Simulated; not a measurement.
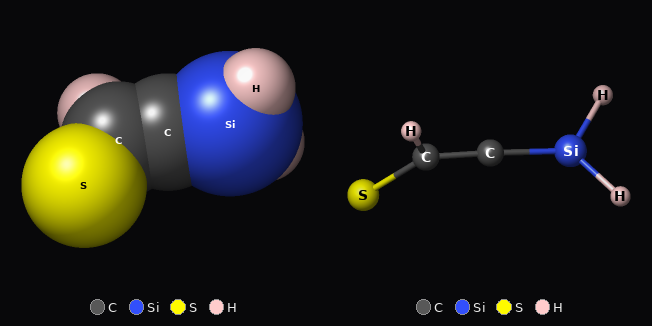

Simulated data, not a measurement (program: the program).

The same structure drawn twice, from different directions.

Charge −1, singlet.

Identify the structure.

Formula C₂H₃SSi⁻. Coordination: 1 C linear; 1 Si trigonal planar; 1 C trigonal planar.

The run behind this (7 atoms in its input) took 25 s of wall time on 2 threads of Arm Neoverse V2. The host was shared with other jobs. The program was a development build.
